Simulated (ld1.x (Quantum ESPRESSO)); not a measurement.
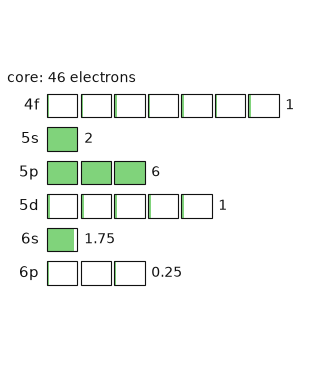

Figure 1. The valence shells of the reference configuration: a box for each of the 2l + 1 orbitals, shaded by the share of the shell that is filled, with the electron count at the right.

**Pseudopotential generation for Ce**

- system: cerium (Ce, Z = 58), core [Kr] 4d10, reference valence 4f1 5s2 5p6 5d1 6s1.75 6p0.25, valence charge 12.
- method: PAW potential, BP86, scalar-relativistic, made with ld1.x (Quantum ESPRESSO) 7.5

### The input
```
 &input
   title='Ce', zed=58., rel=1, dft='BP', iswitch=3,
   config='[Xe] 4f1 5d1 6s1.75 6p0.25',
   nld=4, rlderiv=3.40, eminld=-5.0, emaxld=5.0, deld=0.02
 /
 &inputp
   pseudotype=3, lpaw=.true., tm=.true., lloc=-1, rcloc=1.90,
   nlcc=.true., new_core_ps=.true.,
   which_augfun='PSQ', rmatch_augfun_nc=.true.,
   file_pseudopw='Ce.UPF', file_wfcaegen='ae.wfc', file_wfcncgen='nc.wfc', file_beta='beta', file_chi='chi', file_wfcusgen='us.wfc'
 /
8
5S  1  0   2.00   0.00  2.05  2.25  0.0
6S  2  0   1.75   0.00  2.05  2.25  0.0
5P  2  1   6.00   0.00  2.40  3.15  0.0
6P  3  1   0.25   0.00  2.40  3.15  0.0
5D  3  2   1.00   0.00  1.75  2.35  0.0
5D  3  2   0.00   4.10  1.75  2.35  0.0
4F  4  3   1.00   0.00  1.40  1.85  0.0
4F  4  3   0.00   0.05  1.40  1.85  0.0
 &test
   configts(1)='4f1 5s2 5p6 5d1 6s1.75 6p0.25'
 /
```

Launched with:
```bash
ld1.x < Ce.in > Ce.out
```

### The program's output
```
     Program LD1 v.7.5
     --------------------------- All-electron run ----------------------------

     Ce
     scalar relativistic calculation

     atomic number is 58.00
     dft =BP   lsd =0 sic =0 latt =0  beta=0.20 tr2=1.0E-14
     Exchange-correlation= BP
                           (   1   1   1   1   0   0   0)
     mesh =1255 r(mesh) = 100.94310 a.u. xmin = -7.00 dx = 0.01250
     1 Ry =  13.60569312 eV, c = 137.03599908

     n l     nl                  e(Ry)          e(Ha)          e(eV)
     1 0     1S 1( 2.00)     -2960.3866     -1480.1933    -40278.1119
     2 0     2S 1( 2.00)      -474.0131      -237.0065     -6449.2764
     2 1     2P 1( 6.00)      -424.5246      -212.2623     -5775.9514
     3 0     3S 1( 2.00)      -102.0962       -51.0481     -1389.0897
     3 1     3P 1( 6.00)       -86.3584       -43.1792     -1174.9662
     4 0     4S 1( 2.00)       -20.6770       -10.3385      -281.3248
     4 1     4P 1( 6.00)       -15.5400        -7.7700      -211.4331
     3 2     3D 1(10.00)       -64.0024       -32.0012      -870.7972
     5 0     5S 1( 2.00)        -3.0122        -1.5061       -40.9836
     5 1     5P 1( 6.00)        -1.7340        -0.8670       -23.5920
     4 2     4D 1(10.00)        -8.1482        -4.0741      -110.8625
     4 3     4F 1( 1.00)        -0.4250        -0.2125        -5.7818
     5 2     5D 1( 1.00)        -0.2505        -0.1252        -3.4077
     6 0     6S 1( 1.75)        -0.2973        -0.1487        -4.0455
     6 1     6P 1( 0.25)        -0.1160        -0.0580        -1.5782

     final scf error:  6.5E-15 reached in  33 iterations

     Etot =  -17723.662410 Ry,   -8861.831205 Ha, -241142.711761 eV

     Ekin =   18786.234451 Ry,    9393.117225 Ha,  255599.740874 eV
     Encl =  -42928.434656 Ry,  -21464.217328 Ha, -584071.108180 eV
     Eh   =    6839.713878 Ry,    3419.856939 Ha,   93059.048079 eV
     Exc  =    -421.176083 Ry,    -210.588041 Ha,   -5730.392534 eV

     normalization and overlap integrals

     s(1S/1S) =  1.000000  <r> =   0.0246  <r2> =    0.0008  r(max) =   0.0158
     s(2S/2S) =  1.000000  <r> =   0.1052  <r2> =    0.0131  r(max) =   0.0887
     s(2P/2P) =  1.000000  <r> =   0.0924  <r2> =    0.0104  r(max) =   0.0717
     s(3S/3S) =  1.000000  <r> =   0.2786  <r2> =    0.0887  r(max) =   0.2534
     s(3P/3P) =  1.000000  <r> =   0.2767  <r2> =    0.0887  r(max) =   0.2502
     s(4S/4S) =  1.000000  <r> =   0.6372  <r2> =    0.4580  r(max) =   0.5928
     s(4P/4P) =  1.000000  <r> =   0.6748  <r2> =    0.5175  r(max) =   0.6154
     s(3D/3D) =  1.000000  <r> =   0.2536  <r2> =    0.0758  r(max) =   0.2049
     s(5S/5S) =  1.000000  <r> =   1.5165  <r2> =    2.5836  r(max) =   1.3697
     s(5P/5P) =  1.000000  <r> =   1.7595  <r2> =    3.5097  r(max) =   1.5520
     s(4D/4D) =  1.000000  <r> =   0.7443  <r2> =    0.6424  r(max) =   0.6551
     s(4F/4F) =  1.000000  <r> =   1.1040  <r2> =    1.6223  r(max) =   0.7061
     s(5D/5D) =  1.000000  <r> =   2.9280  <r2> =   10.3439  r(max) =   2.1751
     s(6S/6S) =  1.000000  <r> =   4.3054  <r2> =   20.9644  r(max) =   3.7231
     s(6P/6P) =  1.000000  <r> =   5.7728  <r2> =   38.0243  r(max) =   4.8407

     ------------------------ End of All-electron run ------------------------

     --------------------- Generating PAW atomic setup --------------------

      Generating local potential from pseudized AE potential:
      Matching radius rcloc =   1.9000

      Local pseudo, rcloc= 1.896 Estimated cut-off energy=     6.93 Ry

      Computing core charge for nlcc:

       r > 1.09 : true rho core
      Core charge pseudized with two Bessel functions
      Integrated core pseudo-charge :  21.69
      Wfc-us  5S rcutus= 2.258  Estimated cut-off energy=    10.64 Ry
      Wfc-us  6S rcutus= 2.258  Estimated cut-off energy=    20.96 Ry
      Wfc-us  5P rcutus= 3.125  Estimated cut-off energy=     8.96 Ry
      Wfc-us  6P rcutus= 3.125  Estimated cut-off energy=    16.78 Ry
      Wfc-us  5D rcutus= 2.374  Estimated cut-off energy=    19.87 Ry
      Wfc-us  5D rcutus= 2.374  Estimated cut-off energy=    37.43 Ry
      Wfc-us  4F rcutus= 1.849  Estimated cut-off energy=    46.70 Ry
      Wfc-us  4F rcutus= 1.849  Estimated cut-off energy=    60.19 Ry

     Required augmentation: PSQ   radius:    3.150000

     Q pseudized with Bessel functions
     Expected ecutrho=     288.3083 due to l1=  3   l2=  3

 %%%%%%%%%%%%%%%%%%%%%%%%%%%%%%%%%%%%%%%%%%%%%%%%%%%%%%%%%%%%%%%%%%%%%%%%%%%%%%
     Error in routine new_paw_hamiltonian (1):
     negative rho
 %%%%%%%%%%%%%%%%%%%%%%%%%%%%%%%%%%%%%%%%%%%%%%%%%%%%%%%%%%%%%%%%%%%%%%%%%%%%%%

     stopping ...
```

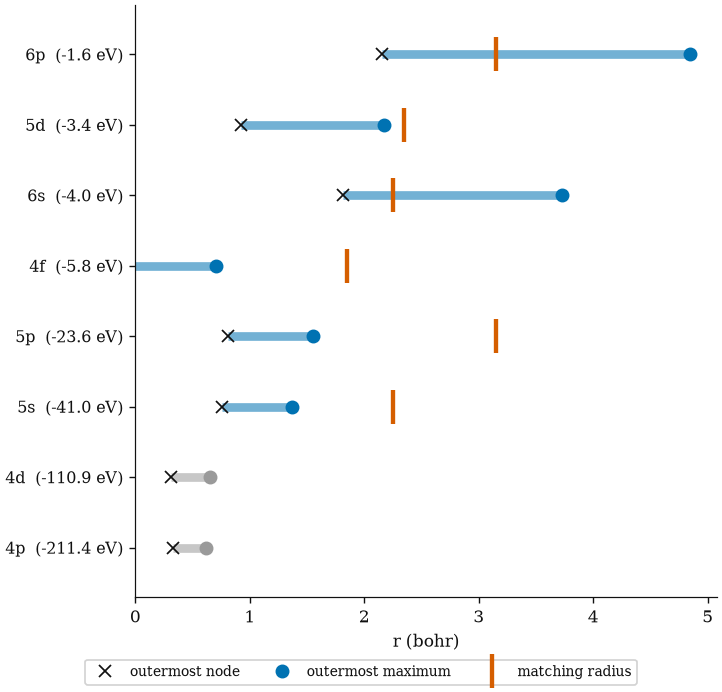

Figure 2. Outer shells of the all-electron reference atom: each bar runs from the outermost node (or the nucleus) to the outermost maximum of u(r); the tick is the radius chosen for the pseudo-wave. Shells without a tick have no pseudo-wave of their own. Levels, nodes and maxima are from ld1.x, scalar-relativistic.

- Radii against the shells: 5s: 2.25 bohr, outside the maximum; 5p: 3.15 bohr, outside the maximum; 4f: 1.85 bohr, outside the maximum; 6s: 2.25 bohr, between node and maximum; 5d: 2.35 bohr, outside the maximum; 6p: 3.15 bohr, between node and maximum.

### What the run reported

| quantity | value |
| --- | --- |
| outcome | ended with an error |
| hardware | 1 CPU thread, shared host |

### What went wrong

The generator stopped with the message “new_paw_hamiltonian: negative rho”. In words: the spherical valence density built from the smooth waves and the augmentation charge turned negative at some radius.

The calculation behind this lasted 0.23 s of wall time on one thread (processor not recorded).
